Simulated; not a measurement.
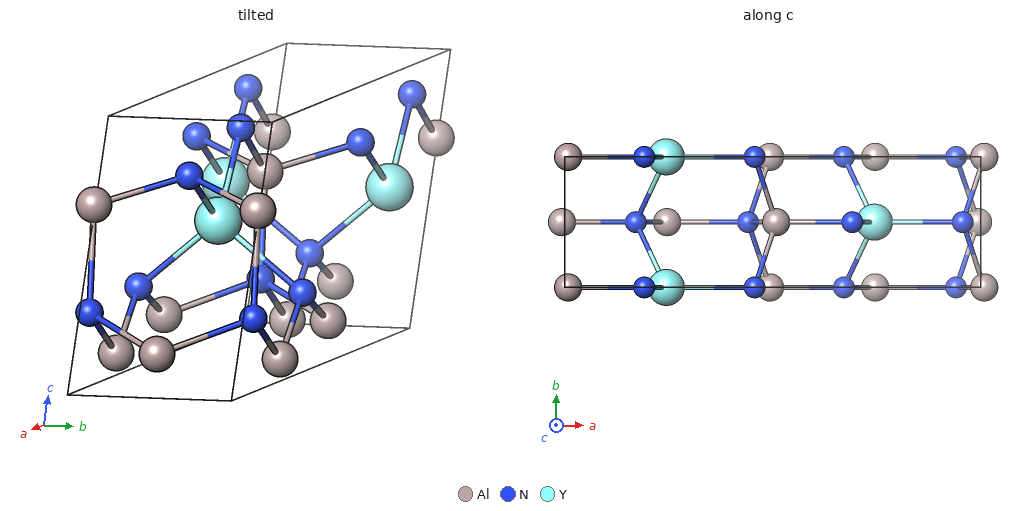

Drawn in the ball-and-stick manner and seen slightly off an axis and along the c axis. The frame is the conventional unit cell; atoms at its boundary are shown with their periodic copies.

YAl$_{3}$N$_{4}$, space group Cm (No. 8), a = 11.844 Å, b = 3.270 Å, c = 5.734 Å, α = 90.00°, β = 118.33°, γ = 90.00°. Starting structure: a structure type filled with these elements by a generator (whether the compound takes this form wasn't checked). Earlier steps of the study, as a rule a relaxation of our own, may have changed the cell and positions, so they can lie some per cent off the listed ones. It was the input of a calculation with the program.

This one geometry was computed with an electronic-structure code (DFT, plane waves, PAW) at five levels of theory: r2SCAN, HSE06, PBE, PBE0 and PBE with spin-orbit coupling. It was relaxed beforehand with r2SCAN.

Which level gives the highest pressure at this volume, and what does that say about its equilibrium volume?

Highest: PBE (3.2 GPa) and PBE with spin-orbit coupling (3.2 GPa), which points to the largest equilibrium volume. Lowest, with the smallest volume: HSE06 (-0.8 GPa) and PBE0 (-0.8 GPa). Levels within 0.5 GPa of each other can't be told apart.

How does the band gap change with the level of theory?

PBE with spin-orbit coupling: a gap of 2.49 eV, indirect; PBE: a gap of 2.49 eV, indirect; r2SCAN: a gap of 2.99 eV, indirect; HSE06: a gap of 3.71 eV, indirect; PBE0: a gap of 4.42 eV, indirect.

Collect the results in a table.

| level | cutoff (eV) | k-mesh of the run's cell | gap (eV) | pressure (GPa) |
| --- | --- | --- | --- | --- |
| r2SCAN | 500 | 8×8×6 | 2.99 | 0.0 |
| HSE06 | 420 | 6×6×4 | 3.71 | -0.8 |
| PBE | 420 | 8×8×6 | 2.49 | 3.2 |
| PBE0 | 420 | 6×6×4 | 4.42 | -0.8 |
| PBE with spin-orbit coupling | 420 | 8×8×6 | 2.49 | 3.2 |

Gaps are taken on the k-mesh, the band path or extra points of each run.

Cost: 5 timed runs behind this (inputs of 8 atoms) took 4.6 s to 1.8 min of wall time each (median 29 s), on 4 threads of Intel Xeon 6975P-C (Granite Rapids). For example: PBE band structure, 4.6 s; r2SCAN single point, 8.2 s; PBE0 single point, 1.7 min; HSE06 single point, 1.8 min. Launch command: `dft run input.yaml --threads 4 --pin off --max-ram 6451MiB --backend cpu --events-out ev --progress --plain --runs-dir out`. This isn't a like-for-like benchmark. The hosts were shared, so the times are rough. The program was a development build.
